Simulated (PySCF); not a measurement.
# Atomic calculation for Ce³⁺

Ce³⁺, configuration 1s2 2s2 2p6 3s2 3p6 3d10 4s2 4p6 4d10 4f1 5s2 5p6, multiplicity 2. Computed at this level: unrestricted B3LYP, jorge-DZP-DKH, spin-free X2C-1e, Gaussian nucleus (PySCF).

Input:
```python
from pyscf import gto, scf, dft, mp, cc
import basis_set_exchange as bse
mol = gto.M(atom="Ce 0 0 0", charge=3, spin=1, symmetry="D2h",
            basis=gto.basis.parse(bse.get_basis("jorge-DZP-DKH", elements=["Ce"], fmt="nwchem", header=False)),
            nucmod="G")
mf = dft.UKS(mol, xc="B3LYP").sfx2c1e()
mf.irrep_nelec = {'Ag': (9, 9), 'B1g': (2, 2), 'B2g': (2, 2), 'B3g': (2, 2), 'B1u': (4, 4), 'B2u': (5, 4), 'B3u': (4, 4)}
mf.kernel()
```

The script is an equivalent of what the driver set up; the driver started from orbitals of its own, so the log can be shorter than this script's would be, and it computed the properties (radii, ⟨L²⟩, response) afterwards. It also set what the script leaves out: ang = 26. It held the occupations shell by shell, which the script's counts by irreducible representation don't always enforce.

Launched within a batch (the task file carries these settings):
```bash
OMP_NUM_THREADS=1 python <driver script> TASK.json OUT
```

The program's output (extracts):
```
damping factor = 0
level_shift factor = 0
DIIS = <class 'pyscf.scf.diis.CDIIS'>
diis_start_cycle = 1
diis_space = 10
diis_damp = 0
SCF conv_tol = 1e-09
SCF conv_tol_grad = None
number electrons alpha = 28  beta = 27
XC functionals = B3LYP
    P. J. Stephens, F. J. Devlin, C. F. Chabalowski, and M. J. Frisch.,  J. Phys. Chem. 98, 11623 (1994)
cycle= 1 E= -8851.17041557387  delta_E= -0.00955  |g|= 0.0293  |ddm|= 0.483
cycle= 2 E= -8851.17389143339  delta_E= -0.00348  |g|= 0.0175  |ddm|= 0.184
cycle= 3 E= -8851.17678178672  delta_E= -0.00289  |g|= 0.0175  |ddm|= 0.166
cycle= 4 E= -8851.17985656377  delta_E= -0.00307  |g|= 0.0133  |ddm|= 0.221
cycle= 5 E= -8851.18119787813  delta_E= -0.00134  |g|= 0.00522  |ddm|= 0.171
cycle= 6 E= -8851.18142296188  delta_E= -0.000225  |g|= 0.00161  |ddm|= 0.0831
cycle= 7 E= -8851.18143477607  delta_E= -1.18e-05  |g|= 0.000487  |ddm|= 0.0268
cycle= 8 E= -8851.18143513053  delta_E= -3.54e-07  |g|= 4.26e-05  |ddm|= 0.00306
cycle= 9 E= -8851.18143513345  delta_E= -2.91e-09  |g|= 9.09e-06  |ddm|= 0.000221
cycle= 10 E= -8851.18143513367  delta_E= -2.24e-10  |g|= 4.19e-07  |ddm|= 9.97e-05
converged SCF energy = -8851.18143513367  <S^2> = 0.75022282  2S+1 = 2.0002228
```

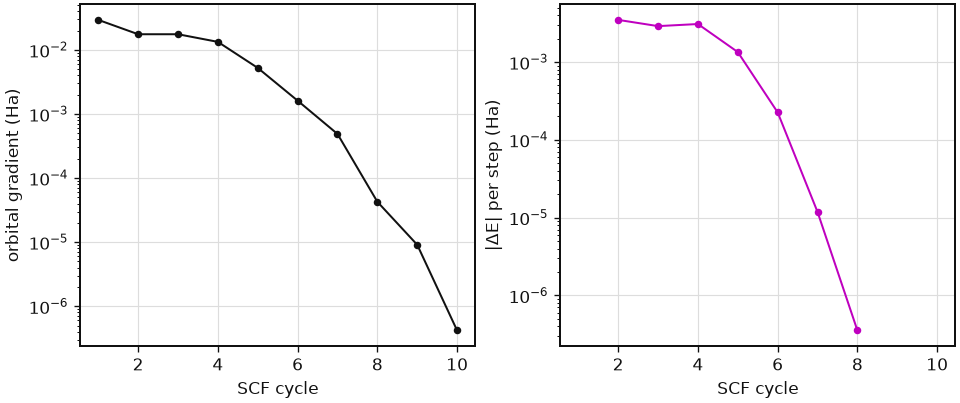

**Figure 1.** Convergence: orbital gradient and change of the energy from step to step (the smallest changes aren't drawn) against the SCF cycle. The residual falls almost steadily, with no more than small rises or pauses. It goes from 0.029 to 4.2×10⁻⁷ in 10 steps.

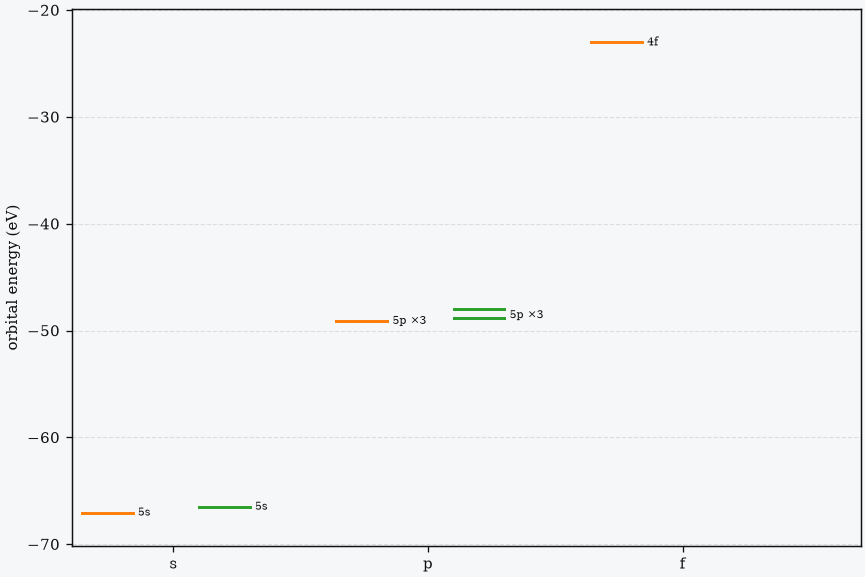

**Figure 2.** Orbital energies of the mean field, from the top down to −67.1 eV, by angular momentum, α spin at the left of each column and β at the right; ×n counts the orbitals under one label. Empty levels that the record names by l alone aren't drawn. The highest filled orbital is 4f α at −23.0 eV, the lowest empty one d α at −24.1 eV.

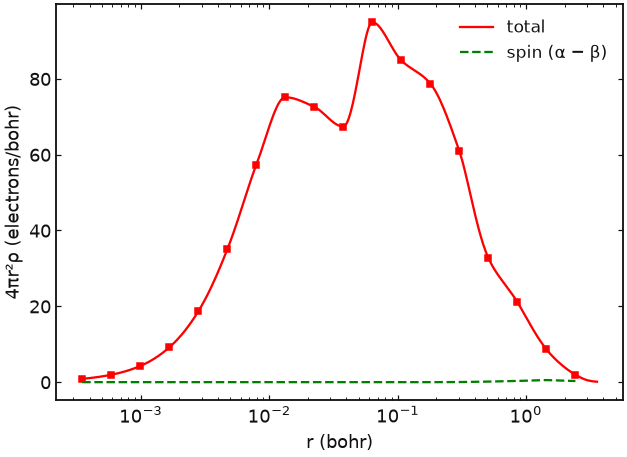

**Figure 3.** Spherically averaged radial density 4πr²ρ of the mean field and its spin part; markers are the stored points, which are sparse, and the line is a monotone interpolation between them. The largest stored value is 94.9 electrons/bohr at r = 0.064 bohr. Root-mean-square radii of the shells: 4s 0.715, 4p 0.718, 4d 0.795, 5s 1.59, 5p 1.80, 4f 1.87 bohr.

What the run reported:

```
      quantity                                                                 value
       outcome                                                             converged
  total energy                                                    −8851.1814 hartree
          ⟨S²⟩                                                                 0.750
          ⟨L²⟩                                                                 12.01
SCF iterations                                                                    10
      hardware  1 thread of Arm Neoverse V2, 23 GiB of memory available, shared host
```

What is odd here:

One thing in this input was made odd on purpose: angular grid far too coarse. The program ran to the end. Its numbers are those of this setting; this run alone doesn't show how far the oddity moves them. The driver held the occupations shell by shell, and empty d levels lie below the filled 4f. Radii and densities are those of the two-component orbitals, without the picture-change correction, so the innermost s shells come out slightly too small (about 1 % for 1s near Z = 40, more for heavier atoms).

Cost: the PySCF run behind this took 0.47 s (wall time) on one thread of Arm Neoverse V2. The machine was shared with other jobs, which can slow a run. Work shared with other runs, such as the integrals, isn't counted.
